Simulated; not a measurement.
# Single-point calculation of Rh3H

The run: single-point calculation of Rh3H (Fm-3m, 4 atoms in the cell). Method and program: DFT PBE, scalar-relativistic, plane waves, PAW, no spin polarisation.

The structure was made by swapping elements on the sites of another compound; it need not be a known phase. It belongs to a series of runs on one base structure; here: BiF3 (D0_3) type (Fm-3m, No. 225). Figures and captions count atoms from 1; the log counts them from 0 in places.

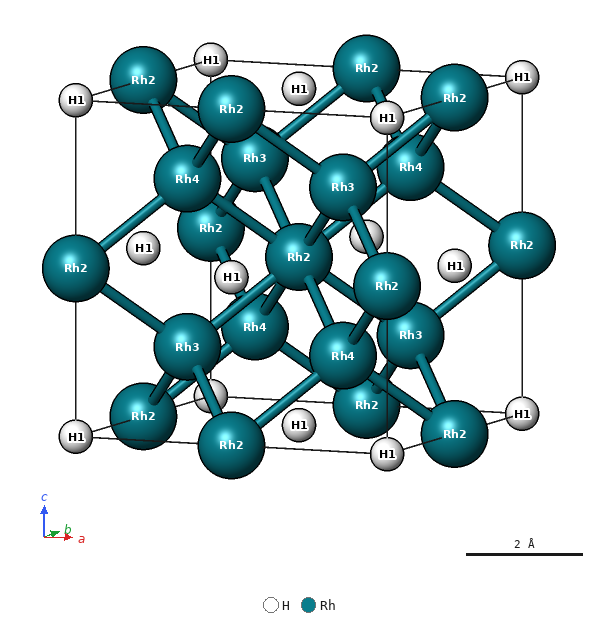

Figure 1. The structure (ball-and-stick view of the cell 4 times as large as that of the calculation, set on its symmetry axes, seen slightly off an axis; atoms are numbered from 1 in the order of the input).

**The input**
```yaml
crystal:
  lattice:
    - [0.0, 2.9417424555, 2.9417424555]
    - [2.9417424555, 0.0, 2.9417424555]
    - [2.9417424555, 2.9417424555, 0.0]
  atoms:
    - { symbol: H, position: [0.0, 0.0, 0.0] }
    - { symbol: Rh, position: [0.5, 0.5, 0.5] }
    - { symbol: Rh, position: [0.25, 0.25, 0.25] }
    - { symbol: Rh, position: [0.75, 0.75, 0.75] }
basis:
  ecutwfc: 420
kpoints:
  mp_grid: { grid: [6, 6, 6] }
hamiltonian:
  xc: pbe
scf:
  occupations: { method: gaussian, width: 0.1 }
  lower_state_search: "off"
output:
  forces: true
  stress: true
  eigenvalues: true
```

Run on 1 thread of Arm Neoverse V1, 24 GiB of memory available, shared host.

Command:
```bash
dft run input.yaml --threads 1 --pin off --max-ram 2560MiB --backend cpu --events-out ev --progress --plain --runs-dir out
```

**Output**
```
Engine: dft, aarch64-unknown-linux-gnu
Pseudopotentials: kind: paw
Pseudopotential: H, paw, valence charge 1, recommended cutoff 420 eV (normal), H.paw
Pseudopotential: Rh, paw, valence charge 17, recommended cutoff 420 eV (normal), Rh.paw
Functional definition: PBE
  parameter kappa = 0.804
  parameter beta = 0.06672455060314922
  exchange = pbe_x(kappa = kappa, mu = beta*pi^2/3)
  correlation = pbe_c(beta = beta)
Crystal: 4 atoms, lattice volume = 50.915 Å³
Basis set: ecut = 420 eV, 965 PW (Γ), exchange–correlation on 60×60×60 points (8 copies of the dense FFT grid, shifted against one another)
Bands: 32, of which v1, the nominal top of the filled ones, is band 26 counted from 1 (25 counted from 0)
Symmetry: 48 space group operations
Space group: Fm-3m (ITA 225), of the structure as read, at distance tolerance 3.7e-5 Å
k-points: 16 of 216
Non-local potential: H, projectors of the file, l = 0: 2, l = 1: 1
Non-local potential: Rh, projectors of the file, l = 0: 3, l = 1: 2, l = 2: 2, l = 3: 1
PAW form: soft (Blöchl's): semilocal exchange-correlation on the pseudo side does not see the compensation charge
PAW one-centre angular grid: H, 110 points (default); XC on 64 Gauss nodes
PAW one-centre angular grid: Rh, 590 points (default); XC on 64 Gauss nodes
Initial density: superposition of atomic densities (neutral atoms: chi_scale 0, normalization atom), corrected by the library's trained network
Initial wavefunctions: pseudopotential atomic-orbital guess
Functional: x = pbe(κ = 0.804, μ = 0.2195149727645171), c = pbe(β = 0.06672455060314922)
SCF iter   1: F=—  HF=-19222.093857 eV  |F-HF|=—  |Δ(HF+E_count)|=         —  Δρ=3.18e-2  dr2=3.48e-1  ethr=1.77e-3  ⟨swp⟩=5.4  Hψ=1807  notcnv=0
preconditioner: auto → Kerker (q_TF=auto, 2.738 Å⁻¹)  [metal: Δε(μ)=0.043 eV  Ē_g=5.998 eV  σ=0.100 eV  W_gap=0.23  n_scr=14 (ndim 8)  ℏωp=27.5 eV  f_vac=0.000  D(μ)=1.60/eV (n_scr^D=14)]
SCF iter   2: F=—  HF=-19222.066323 eV  |F-HF|=—  |Δ(HF+E_count)|=   2.75e-2  Δρ=1.62e-2  dr2=8.26e-2  ethr=6.69e-4  ⟨swp⟩=1.0  Hψ=640  notcnv=0
SCF iter   3: F=—  HF=-19222.056763 eV  |F-HF|=—  |Δ(HF+E_count)|=   9.56e-3  Δρ=1.62e-3  dr2=8.23e-4  ethr=1.59e-4  ⟨swp⟩=1.1  Hψ=504  notcnv=0
SCF iter   4: F=—  HF=-19222.056791 eV  |F-HF|=—  |Δ(HF+E_count)|=   2.80e-5  Δρ=5.99e-4  dr2=2.55e-4  ethr=1.58e-6  ⟨swp⟩=2.7  Hψ=845  notcnv=0
SCF iter   5: F=—  HF=-19222.056776 eV  |F-HF|=—  |Δ(HF+E_count)|=   1.53e-5  Δρ=1.20e-4  dr2=1.04e-5  ethr=4.90e-7  ⟨swp⟩=1.0  Hψ=503  notcnv=0
SCF iter   6: F=—  HF=-19222.056769 eV  |F-HF|=—  |Δ(HF+E_count)|=   7.02e-6  Δρ=4.98e-5  dr2=1.16e-6  ethr=2.00e-8  ⟨swp⟩=2.4  Hψ=697  notcnv=0
SCF iter   7: F=—  HF=-19222.056769 eV  |F-HF|=—  |Δ(HF+E_count)|=   5.19e-8  Δρ=1.43e-5  dr2=1.03e-7  ethr=2.23e-9  ⟨swp⟩=1.0  Hψ=503  notcnv=0
SCF iter   8: F=-19222.056769 eV  HF=-19222.056769 eV  |F-HF|=1.60e-10  |Δ(HF+E_count)|=   5.15e-9  Δρ=1.29e-6  dr2=7.04e-10  ethr=1.92e-10  ⟨swp⟩=5.1  Hψ=1543  notcnv=0
SCF 1 converged in 8 iterations: F = -19222.056769 eV  dr2 = 7.04e-10
  greatest PAW one-centre occupation: 1.000 electrons in one spin orbital (limit 2), on the Rh atom at site 1 (counted from 0), in its partial waves of l = 0
SCF converged after 8 iterations
Free energy (F): -19222.056769 eV
Harris-Foulkes:  -19222.056769 eV  (|F-HF|=1.60e-10)
Internal energy: -19222.037041 eV  (E = F + TS)
E sigma→0 (E₀):  -19222.046905 eV
Entropy (-TS):   -0.019727 eV (-4.932 meV/atom)
Fermi energy:    17.667529 eV
--- Per-component energies (eV) ---
  E_band       = -467.182741
  E_kinetic    = 1729.743997
  E_local      = -5792.342731  (includes V_loc(G=0)·N_el)
  E_nonlocal   = 1069.659471
  E_hartree    = 2092.790702
  E_xc         = -671.390427
  E_vxc        = -842.896225  (∫ρ·V_xc dr)
  E_paw        = -10763.143749  (= ΣΔE_a)
  E_vpaw       = -816.930268  (= ΣTr[D̂ρ^β])
  E_aug_tail   = 0.001961  (compensation charges beyond the density's cutoff)
  E_ewald      = -6887.356266
  E_smearing   = -0.019727  (= −TS)
  E_closure    = -0.000000  (closes the sum)
  Σ components = -19222.056769   (vs F -19222.056769, Δ=0.00e0)
--- Forces (eV/Å), atoms counted from 1 ---
  atom   1  H     -0.00000000     0.00000000     0.00000000
  atom   2  Rh     0.00000000    -0.00000000    -0.00000000
  atom   3  Rh     0.00000000     0.00000000    -0.00000000
  atom   4  Rh     0.00000000    -0.00000000    -0.00000000
  max |Σ_I F_I| component: 3.47e-18 eV/Å
--- Stress (GPa, compression-positive) ---
       -2.901330      -0.000000      -0.000000
       -0.000000      -2.901330       0.000000
       -0.000000      -0.000000      -2.901330
  P = ⅓ Tr σ = -2.9013 GPa (-29.013 kbar)
--- Band table (eV; the first three rows and the last of 16) ---
  k-point 0: bands = ["-60.9155", "-60.8014", "-60.7005", "-28.9200", "-28.9200", "-28.9200", "-28.7800", "-28.7800", "-28.7800", "-28.4332", "-28.4332", "-28.4332", "9.8132", "12.5980", "12.5980", "13.9942", "13.9942", "13.9942", "14.2365", "14.2365", "14.2365", "17.5899", "17.5899", "17.6526", "17.6526", "17.6526", "17.8434", "17.8434", "19.3899", "27.3562", "27.3562", "27.3562"]
  k-point 1: bands = ["-60.9043", "-60.8037", "-60.7096", "-28.9488", "-28.9454", "-28.9454", "-28.7583", "-28.7583", "-28.7215", "-28.4643", "-28.4294", "-28.4294", "10.2209", "12.7817", "12.7817", "13.4859", "13.8453", "13.8453", "14.4801", "14.4801", "14.6755", "16.9788", "17.0944", "17.0944", "17.5359", "17.5359", "18.0636", "18.0636", "19.7468", "24.4569", "26.8289", "26.8289"]
  k-point 2: bands = ["-60.8762", "-60.8106", "-60.7311", "-28.9827", "-28.9827", "-28.9504", "-28.7291", "-28.7291", "-28.6876", "-28.4992", "-28.4211", "-28.4211", "11.2466", "13.2775", "13.2775", "13.3534", "13.6573", "13.6573", "14.2845", "14.8809", "14.8809", "16.2057", "16.2057", "16.2535", "17.4461", "17.4461", "18.1044", "18.1044", "20.2202", "21.4295", "26.2466", "26.2466"]
  k-point 15: bands = ["-60.8216", "-60.8158", "-60.7809", "-29.0893", "-29.0214", "-28.8613", "-28.8025", "-28.6386", "-28.6314", "-28.5204", "-28.4319", "-28.4058", "11.7342", "12.7335", "13.0242", "13.7141", "13.7341", "14.4776", "14.6593", "15.3076", "15.3847", "16.3086", "16.4730", "16.5889", "16.9493", "17.4253", "18.0197", "18.7059", "19.2635", "19.8883", "20.0905", "23.7808"]
```

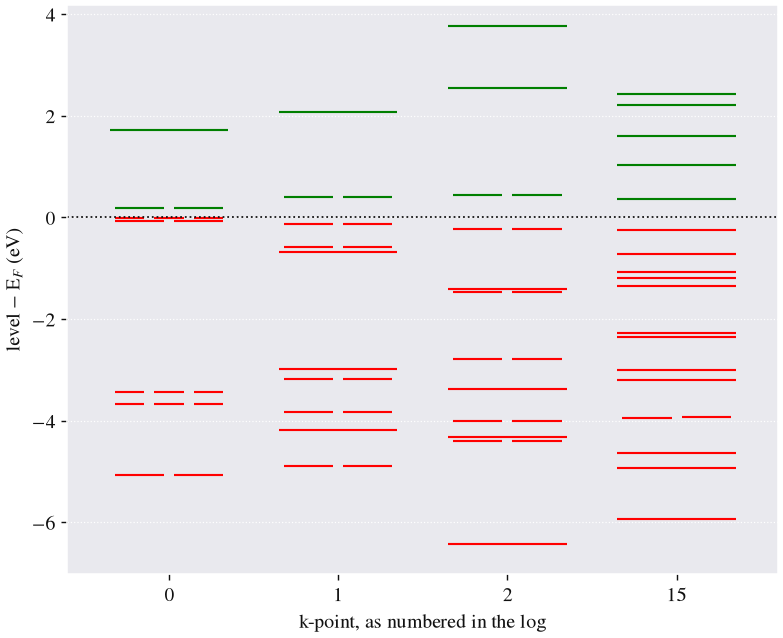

Figure 2. Kohn–Sham levels near the Fermi level (dotted) at the few k-points that the log prints; levels within 0.02 eV of each other stand side by side. The system is metallic on the full mesh.

**Summary**

| quantity | value |
| --- | --- |
| outcome | converged |
| space group (tolerance 0.01 Å) | Fm-3m (225) |
| electrons treated | 52 |
| free energy | −19222.0568 eV |
| Fermi energy | 17.668 eV |
| gap on the k-point mesh | none (metallic) |
| pressure | −2.90 GPa |
| largest force (length of the vector) | under 0.001 eV/Å |
| wall time | 1.4 s |
| peak memory | 0.29 GiB |
